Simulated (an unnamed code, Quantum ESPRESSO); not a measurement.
# STM maps of 2H-CrOSe, 1 layer, part 2 of 4

Wanted: constant-height and constant-current maps of 2H-CrOSe, 1 layer.

Quantum ESPRESSO 7.5; plane-wave DFT, PBE, GBRV ultrasoft pseudopotentials; geometry and cross-check by the unnamed code with PAW datasets.

So far. Step 2 (Geometry from the unnamed code): The relaxation lowers the energy by 9 meV an atom.

## 3. SCF with pw.x

The faces differ, yet the run goes without a dipole correction: the window maps sit close to the surface, but its vacuum levels are no clean work functions.

Level of this step: plane-wave DFT, PBE, GBRV ultrasoft pseudopotentials (Quantum ESPRESSO 7.5).

Contents of scf.in:

```
&control
  prefix = 'scf'
  outdir = './out'
  pseudo_dir = './pseudo'
  calculation = 'scf'
  tprnfor = .true.
/
&system
  ibrav = 0
  nat = 3
  ntyp = 3
  ecutwfc = 40
  ecutrho = 200
  occupations = 'smearing'
  smearing = 'gaussian'
  degauss = 0.01
/
&electrons
  conv_thr = 1e-07
  mixing_beta = 0.4
  electron_maxstep = 120
  mixing_mode = 'local-TF'
/
ATOMIC_SPECIES
  Se  78.9710  se_pbe_v1.uspp.F.UPF
  Cr  51.9961  cr_pbe_v1.5.uspp.F.UPF
  O   15.9990  o_pbe_v1.2.uspp.F.UPF
CELL_PARAMETERS angstrom
  2.92678199997747 0.00000000000000 0.00000000000000
  -1.46339099998873 2.53466756331951 0.00000000000000
  0.00000000000000 0.00000000000000 18.73747563740000
ATOMIC_POSITIONS crystal
  Se  0.333333333333 0.666666666667 0.428757587699
  Cr  -0.000000000000 -0.000000000000 0.520981749613
  O   0.333333333333 0.666666666667 0.573432072488
K_POINTS automatic
  12 12 1 0 0 0
```

Command:

```
> OMP_NUM_THREADS=1 mpirun -n 2 pw.x -nk 2 -in scf.in > scf.out
```

What it wrote:

```text
Program PWSCF v.7.5 starts
[citation notice left out]

     Parallel version (MPI & OpenMP), running on       2 processor cores
     Number of MPI processes:                 2
     Threads/MPI process:                     1

     MPI processes distributed on     1 nodes
[...]
Current dimensions of program PWSCF are:
     Max number of different atomic species (ntypx) = 10
     Max number of k-points (npk) =  40000
     Max angular momentum in pseudopotentials (lmaxx) =  4
     Message from routine setup:
     using ibrav=0 with symmetry is DISCOURAGED, use correct ibrav instead

     K-points division:     npool     =       2
     Subspace diagonalization in iterative solution of the eigenvalue problem:
     a serial algorithm will be used

     G-vector sticks info
     --------------------
     sticks:   dense  smooth     PW     G-vecs:    dense   smooth      PW
     Sum         421     337    109                44847    32015    5647

     Using Slab Decomposition

     bravais-lattice index     =            0
     lattice parameter (alat)  =       5.5308  a.u.
     unit-cell volume          =     938.0350 (a.u.)^3
     number of atoms/cell      =            3
     number of atomic types    =            3
     number of electrons       =        26.00
     number of Kohn-Sham states=           17
     kinetic-energy cutoff     =      40.0000  Ry
     charge density cutoff     =     200.0000  Ry
     scf convergence threshold =      1.0E-07
     mixing beta               =       0.4000
     number of iterations used =            8  local-TF  mixing
     Exchange-correlation= SLA  PW   PBE  PBE
                           (   1   4   3   4   0   0   0)

     celldm(1)=   5.530816  celldm(2)=   0.000000  celldm(3)=   0.000000
     celldm(4)=   0.000000  celldm(5)=   0.000000  celldm(6)=   0.000000

     crystal axes: (cart. coord. in units of alat)
               a(1) = (   1.000000   0.000000   0.000000 )
               a(2) = (  -0.500000   0.866025   0.000000 )
               a(3) = (   0.000000   0.000000   6.402074 )

     reciprocal axes: (cart. coord. in units 2 pi/alat)
               b(1) = (  1.000000  0.577350 -0.000000 )
               b(2) = (  0.000000  1.154701  0.000000 )
               b(3) = (  0.000000 -0.000000  0.156199 )

     PseudoPot. # 1 for Se read from file:
     ./pseudo/se_pbe_v1.uspp.F.UPF
     Pseudo is Ultrasoft + core correction, Zval =  6.0
     Generated by new atomic code, or converted to UPF format
     Using radial grid of  877 points,  6 beta functions with:
                l(1) =   0
                l(2) =   0
                l(3) =   1
                l(4) =   1
                l(5) =   2
                l(6) =   2
     Q(r) pseudized with  8 coefficients,  rinner =    1.300   1.300   1.300
                                                       1.300   1.300

     PseudoPot. # 2 for Cr read from file:
     ./pseudo/cr_pbe_v1.5.uspp.F.UPF
     Pseudo is Ultrasoft + core correction, Zval = 14.0
     Generated by new atomic code, or converted to UPF format
     Using radial grid of  857 points,  6 beta functions with:
                l(1) =   0
                l(2) =   0
                l(3) =   1
                l(4) =   1
                l(5) =   2
                l(6) =   2
     Q(r) pseudized with  8 coefficients,  rinner =    0.950   0.950   0.950
                                                       0.950   0.950

     PseudoPot. # 3 for O  read from file:
     ./pseudo/o_pbe_v1.2.uspp.F.UPF
     Pseudo is Ultrasoft + core correction, Zval =  6.0
     Generated by new atomic code, or converted to UPF format
     Using radial grid of  737 points,  5 beta functions with:
                l(1) =   0
                l(2) =   0
                l(3) =   1
                l(4) =   1
                l(5) =   2
     Q(r) pseudized with  8 coefficients,  rinner =    0.900   0.900   0.900
                                                       0.900   0.900

     atomic species   valence    mass     pseudopotential
     Se                6.00    78.97100     Se( 1.00)
     Cr               14.00    51.99610     Cr( 1.00)
     O                 6.00    15.99900     O ( 1.00)

      6 Sym. Ops. (no inversion) found

   Cartesian axes

     site n.     atom                  positions (alat units)
         1        Se     tau(   1) = (  -0.0000000   0.5773503   2.7449379  )
         2        Cr     tau(   2) = (   0.0000000   0.0000000   3.3353638  )
         3        O      tau(   3) = (  -0.0000000   0.5773503   3.6711547  )

     number of k points=    19  Gaussian smearing, width (Ry)=  0.0100
                       cart. coord. in units 2pi/alat
        k(    1) = (   0.0000000   0.0000000   0.0000000), wk =   0.0138889
        k(    2) = (   0.0000000   0.0962250   0.0000000), wk =   0.0833333
        k(    3) = (   0.0000000   0.1924501   0.0000000), wk =   0.0833333
        k(    4) = (   0.0000000   0.2886751   0.0000000), wk =   0.0833333
        k(    5) = (   0.0000000   0.3849002   0.0000000), wk =   0.0833333
        k(    6) = (   0.0000000   0.4811252   0.0000000), wk =   0.0833333
        k(    7) = (   0.0000000  -0.5773503   0.0000000), wk =   0.0416667
        k(    8) = (   0.0833333   0.1443376   0.0000000), wk =   0.0833333
        k(    9) = (   0.0833333   0.2405626   0.0000000), wk =   0.1666667
        k(   10) = (   0.0833333   0.3367877   0.0000000), wk =   0.1666667
[...]
k(   19) = (   0.3333333   0.5773503   0.0000000), wk =   0.0277778

     Dense  grid:    44847 G-vectors     FFT dimensions: (  25,  25, 160)

     Smooth grid:    32015 G-vectors     FFT dimensions: (  24,  24, 144)

     Check: negative core charge=   -0.000002

     Initial potential from superposition of free atoms

     starting charge      24.9999, renormalised to      26.0000

     negative rho (up, down):  1.854E-03 0.000E+00
     Starting wfcs are   18 randomized atomic wfcs

     Self-consistent Calculation

     iteration #  1     ecut=    40.00 Ry     beta= 0.40
     Davidson diagonalization with overlap
     ethr =  1.00E-02,  avg # of iterations =  2.7

     negative rho (up, down):  2.513E-03 0.000E+00

     total energy              =    -251.48703446 Ry
     estimated scf accuracy    <       1.22627058 Ry

     iteration #  2     ecut=    40.00 Ry     beta= 0.40
[...]
negative rho (up, down):  3.437E-03 0.000E+00

[...]
total energy              =    -251.49932988 Ry
     estimated scf accuracy    <       0.73357579 Ry

     iteration #  3     ecut=    40.00 Ry     beta= 0.40
[...]
negative rho (up, down):  8.016E-03 0.000E+00

[...]
total energy              =    -251.41921447 Ry
     estimated scf accuracy    <       0.44725890 Ry

     iteration #  4     ecut=    40.00 Ry     beta= 0.40
[...]
negative rho (up, down):  9.552E-03 0.000E+00

[...]
total energy              =    -251.45040201 Ry
     estimated scf accuracy    <       0.04113253 Ry

     iteration #  5     ecut=    40.00 Ry     beta= 0.40
[...]
negative rho (up, down):  1.075E-02 0.000E+00

[...]
total energy              =    -251.44927380 Ry
     estimated scf accuracy    <       0.01428601 Ry

     iteration #  6     ecut=    40.00 Ry     beta= 0.40
[...]
negative rho (up, down):  1.076E-02 0.000E+00

[...]
total energy              =    -251.45207416 Ry
     estimated scf accuracy    <       0.02344929 Ry

     iteration #  7     ecut=    40.00 Ry     beta= 0.40
[...]
negative rho (up, down):  7.075E-03 0.000E+00

[...]
total energy              =    -251.44775641 Ry
     estimated scf accuracy    <       0.01587567 Ry

     iteration #  8     ecut=    40.00 Ry     beta= 0.40
[...]
negative rho (up, down):  6.184E-03 0.000E+00

[...]
total energy              =    -251.44999639 Ry
     estimated scf accuracy    <       0.00617872 Ry

     iteration #  9     ecut=    40.00 Ry     beta= 0.40
[...]
negative rho (up, down):  2.404E-03 0.000E+00

[...]
total energy              =    -251.44925962 Ry
     estimated scf accuracy    <       0.00277215 Ry

     iteration # 10     ecut=    40.00 Ry     beta= 0.40
[...]
negative rho (up, down):  2.008E-03 0.000E+00

[...]
total energy              =    -251.44959114 Ry
     estimated scf accuracy    <       0.00076958 Ry

     iteration # 11     ecut=    40.00 Ry     beta= 0.40
[...]
negative rho (up, down):  2.418E-03 0.000E+00

[...]
total energy              =    -251.44960889 Ry
     estimated scf accuracy    <       0.00025097 Ry

     iteration # 12     ecut=    40.00 Ry     beta= 0.40
[...]
negative rho (up, down):  2.635E-03 0.000E+00

[...]
total energy              =    -251.44963708 Ry
     estimated scf accuracy    <       0.00015553 Ry

     iteration # 13     ecut=    40.00 Ry     beta= 0.40
[...]
negative rho (up, down):  3.167E-03 0.000E+00

[...]
total energy              =    -251.44966671 Ry
     estimated scf accuracy    <       0.00006861 Ry

     iteration # 14     ecut=    40.00 Ry     beta= 0.40
[...]
negative rho (up, down):  3.058E-03 0.000E+00

[...]
total energy              =    -251.44967328 Ry
     estimated scf accuracy    <       0.00001815 Ry

     iteration # 15     ecut=    40.00 Ry     beta= 0.40
[...]
negative rho (up, down):  2.708E-03 0.000E+00

[...]
total energy              =    -251.44967444 Ry
     estimated scf accuracy    <       0.00000586 Ry

     iteration # 16     ecut=    40.00 Ry     beta= 0.40
[...]
negative rho (up, down):  2.754E-03 0.000E+00

[...]
total energy              =    -251.44967549 Ry
     estimated scf accuracy    <       0.00000048 Ry

     iteration # 17     ecut=    40.00 Ry     beta= 0.40
[...]
negative rho (up, down):  2.717E-03 0.000E+00

[...]
total energy              =    -251.44967559 Ry
     estimated scf accuracy    <       0.00000010 Ry

     iteration # 18     ecut=    40.00 Ry     beta= 0.40
[...]
negative rho (up, down):  2.693E-03 0.000E+00

[...]
End of self-consistent calculation

          k = 0.0000 0.0000 0.0000 (  4055 PWs)   bands (ev):

   -73.0444 -44.4436 -44.2682 -44.2682 -19.6572 -16.7199  -7.1777  -5.1226
    -5.1226  -4.3159  -1.7832  -1.7832  -0.1696   1.1739   1.1739   2.6119
     2.6119

          k = 0.0000 0.0962 0.0000 (  4065 PWs)   bands (ev):

   -73.0428 -44.4410 -44.2824 -44.2713 -19.6098 -16.6002  -7.0789  -5.2906
    -5.0911  -4.1784  -1.9851  -1.8581  -0.2761   1.1068   1.1993   1.9092
     2.4499

          k = 0.0000 0.1925 0.0000 (  4035 PWs)   bands (ev):

   -73.0382 -44.4340 -44.3212 -44.2801 -19.4828 -16.2431  -6.8092  -5.6260
    -5.0174  -3.9099  -2.7357  -2.0177  -0.6316   0.6293   1.1540   1.2284
     2.1652

          k = 0.0000 0.2887 0.0000 (  4022 PWs)   bands (ev):

   -73.0320 -44.4246 -44.3737 -44.2920 -19.3150 -15.6629  -6.5018  -5.9351
    -4.9524  -4.1897  -3.5498  -2.1405  -1.1086   0.1088   0.8663   1.2107
     2.0635

          k = 0.0000 0.3849 0.0000 (  3992 PWs)   bands (ev):

   -73.0258 -44.4287 -44.4121 -44.3039 -19.1536 -14.9161  -6.7085  -6.1404
    -5.2581  -4.9351  -3.3830  -2.1620  -1.3868  -0.0320   0.5069   1.2280
     2.0709

          k = 0.0000 0.4811 0.0000 (  3988 PWs)   bands (ev):

   -73.0212 -44.4653 -44.4066 -44.3125 -19.0394 -14.1710  -7.7306  -6.3595
    -5.2582  -4.9534  -3.2957  -2.1191  -1.3600  -0.0794   0.2596   1.2737
     2.0734

[...]
the Fermi energy is    -0.3941 ev

!    total energy              =    -251.44967559 Ry
     estimated scf accuracy    <       0.00000004 Ry
     smearing contrib. (-TS)   =      -0.00098465 Ry
     internal energy E=F+TS    =    -251.44869094 Ry

     The total energy is F=E-TS. E is the sum of the following terms:
     one-electron contribution =   -1328.43458394 Ry
     hartree contribution      =     665.37486021 Ry
     xc contribution           =     -59.40033218 Ry
     ewald contribution        =     471.01136497 Ry

     convergence has been achieved in  18 iterations

     negative rho (up, down):  2.693E-03 0.000E+00

     Forces acting on atoms (cartesian axes, Ry/au):

     atom    1 type  1   force =     0.00000000   -0.00000000   -0.00066858
     atom    2 type  2   force =     0.00000000   -0.00000000   -0.00060625
     atom    3 type  3   force =     0.00000000    0.00000000    0.00127483

     Total force =     0.001562     Total SCF correction =     0.000762
     SCF correction compared to forces is large: reduce conv_thr to get better values

[...]
=------------------------------------------------------------------------------=
   JOB DONE.
=------------------------------------------------------------------------------=
```

Numbers from this step:

| Item | Value |
| --- | --- |
| free energy | -3421.1471 eV |
| energy at zero smearing | -3421.1404 eV |
| Fermi energy | -0.3941 eV |

## 4. Potential by pp.x

The electrostatic potential (plot_num = 11) is written and averaged over planes.

Contents of pot.in:

```
&inputpp
  prefix = 'scf'
  outdir = './out'
  filplot = 'pot.dat'
  plot_num = 11
/
```

Command:

```
> OMP_NUM_THREADS=1 mpirun -n 2 pp.x -in pot.in > pot.out
```

What it wrote:

```text
[banner, memory and clock lines left out]
Program POST-PROC v.7.5 starts

          URL

     ./out/scf.save/

     IMPORTANT: XC functional enforced from input :
     Exchange-correlation= PBE
                           (   1   4   3   4   0   0   0)
     Any further DFT definition will be discarded
     Please, verify this is what you really want

     Check: negative core charge=   -0.000002

     negative rho (up, down):  2.693E-03 0.000E+00

     Calling punch_plot, plot_num =  11
     Writing data to file  pot.dat
     Message from routine chdens:
     namelist plot not found or invalid, exiting
```

Read from the output:

- slope of the potential above: -0.1810 eV/Å
- upper vacuum line continued to the top atoms, over the Fermi level: 6.614 eV
- slope of the potential below: -0.1810 eV/Å
- lower vacuum line continued to the bottom atoms, over the Fermi level: 3.713 eV

Electrostatic potential energy of an electron; zero at the Fermi level. Table of potential energy, planar mean by z:

```csv
z (Å),"potential energy, planar mean (eV)"
0,5.17
1,4.99
2,4.81
3,4.62
4,4.44
5,4.26
6,3.94
7,0.806
8,-22.8
9,-5.62
10,-18.2
11,-4.18
12,6.12
13,6.20
14,6.02
15,5.84
16,5.66
17,5.48
18,5.30
```

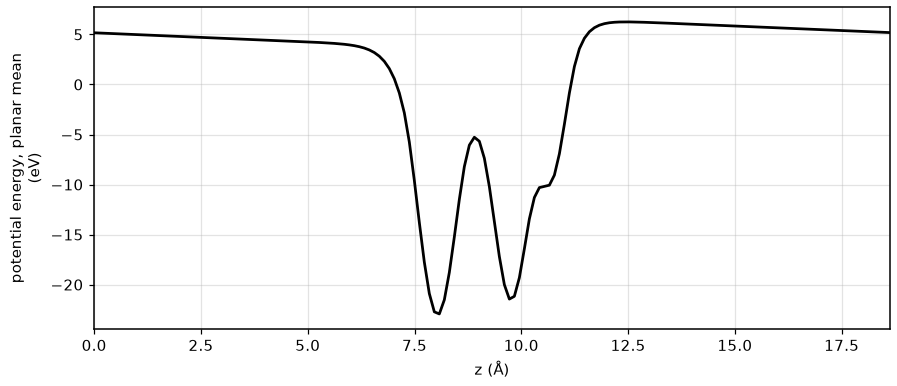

Potential energy, planar mean, plotted against z.

The vacuum slopes by 181 meV/Å, alike on both sides: the field of the images of an uncorrected polar slab, so these levels are no clean work functions.

## 5. Denser mesh at fixed density

An energy window needs more k-points and empty bands than the ground state, and tightly converged tails in the vacuum.

nscf.in is the input of step 3 with these lines changed:

```diff
@@ -1,7 +1,6 @@
 &control
-  prefix = 'scf'
+  prefix = 'nscf'
   outdir = './out'
   pseudo_dir = './pseudo'
-  calculation = 'scf'
-  tprnfor = .true.
+  calculation = 'nscf'
 /
@@ -16,5 +15,6 @@
   degauss = 0.01
+  nbnd = 20
 /
 &electrons
-  conv_thr = 1e-07
+  conv_thr = 1e-09
   mixing_beta = 0.4
@@ -22,2 +22,3 @@
   mixing_mode = 'local-TF'
+  diago_full_acc = .true.
 /
@@ -36,2 +37,2 @@
 K_POINTS automatic
-  12 12 1 0 0 0
+  24 24 1 0 0 0
```

Command:

```
> cp -r out/scf.save out/nscf.save
> cp out/scf.xml out/nscf.xml
> OMP_NUM_THREADS=1 mpirun -n 2 pw.x -nk 1 -in nscf.in > nscf.out
```

What it wrote:

```text
[banner, memory and clock lines left out]
Program PWSCF v.7.5 starts
[citation notice left out]

[...]
Message from routine setup:
[...]
bravais-lattice index     =            0
     lattice parameter (alat)  =       5.5308  a.u.
     unit-cell volume          =     938.0350 (a.u.)^3
     number of atoms/cell      =            3
     number of atomic types    =            3
     number of electrons       =        26.00
     number of Kohn-Sham states=           20
     kinetic-energy cutoff     =      40.0000  Ry
     charge density cutoff     =     200.0000  Ry
     Exchange-correlation= SLA  PW   PBE  PBE
                           (   1   4   3   4   0   0   0)

[...]
PseudoPot. # 1 for Se read from file:
     ./pseudo/se_pbe_v1.uspp.F.UPF
     Pseudo is Ultrasoft + core correction, Zval =  6.0
     Generated by new atomic code, or converted to UPF format
     Using radial grid of  877 points,  6 beta functions with:
                l(1) =   0
                l(2) =   0
                l(3) =   1
                l(4) =   1
                l(5) =   2
                l(6) =   2
     Q(r) pseudized with  8 coefficients,  rinner =    1.300   1.300   1.300
                                                       1.300   1.300

     PseudoPot. # 2 for Cr read from file:
     ./pseudo/cr_pbe_v1.5.uspp.F.UPF
     Pseudo is Ultrasoft + core correction, Zval = 14.0
     Generated by new atomic code, or converted to UPF format
     Using radial grid of  857 points,  6 beta functions with:
                l(1) =   0
                l(2) =   0
                l(3) =   1
                l(4) =   1
                l(5) =   2
                l(6) =   2
     Q(r) pseudized with  8 coefficients,  rinner =    0.950   0.950   0.950
                                                       0.950   0.950

     PseudoPot. # 3 for O  read from file:
     ./pseudo/o_pbe_v1.2.uspp.F.UPF
     Pseudo is Ultrasoft + core correction, Zval =  6.0
     Generated by new atomic code, or converted to UPF format
     Using radial grid of  737 points,  5 beta functions with:
                l(1) =   0
                l(2) =   0
                l(3) =   1
                l(4) =   1
                l(5) =   2
     Q(r) pseudized with  8 coefficients,  rinner =    0.900   0.900   0.900
                                                       0.900   0.900

     atomic species   valence    mass     pseudopotential
     Se                6.00    78.97100     Se( 1.00)
     Cr               14.00    51.99610     Cr( 1.00)
     O                 6.00    15.99900     O ( 1.00)

      6 Sym. Ops. (no inversion) found

[...]
number of k points=    61  Gaussian smearing, width (Ry)=  0.0100
[...]
Dense  grid:    44847 G-vectors     FFT dimensions: (  25,  25, 160)

     Smooth grid:    32015 G-vectors     FFT dimensions: (  24,  24, 144)

     Check: negative core charge=   -0.000002

     The potential is recalculated from file :
     ./out/nscf.save/charge-density

     negative rho (up, down):  2.693E-03 0.000E+00
     Starting wfcs are   18 randomized atomic wfcs +    2 random wfcs

     Band Structure Calculation
     Davidson diagonalization with overlap

     ethr =  3.85E-12,  avg # of iterations = 70.1

     End of band structure calculation

          k = 0.0000 0.0000 0.0000 (  4055 PWs)   bands (ev):

   -73.0446 -44.4438 -44.2682 -44.2682 -19.6583 -16.7191  -7.1776  -5.1234
    -5.1234  -4.3160  -1.7831  -1.7831  -0.1702   1.1734   1.1734   2.6125
     2.6125   3.0564   4.3890   4.7122

          k = 0.0000 0.0481 0.0000 (  4051 PWs)   bands (ev):

   -73.0442 -44.4432 -44.2718 -44.2690 -19.6462 -16.6892  -7.1526  -5.1705
    -5.1152  -4.2771  -1.8310  -1.8030  -0.1953   1.1557   1.1818   2.4033
     2.5683   3.1077   4.4341   4.7608

[...]
the Fermi energy is    -0.3913 ev
     (compare with:    -0.3941 eV, computed in scf)

[...]
```

Hardware: 2 MPI ranks.

This step gave:

```
Fermi energy : -0.3913 eV
```

(Part 2 of 4 ends here.)

[Logs are printed without paths, hosts, clocks, repeated set-up lines and the standing remarks that a program may print on its own settings, such as how far it seeks lower states.]

[Hosts, paths, dates, database ids (printed as entryN), source tags and the programs' standing remarks are cut or masked in the printed files.]

[Maps of the electrostatic potential energy from the unnamed code leave out the sawtooth potential of an applied field or a dipole correction, so their vacuum need not be flat; planar profiles and work functions include it.]
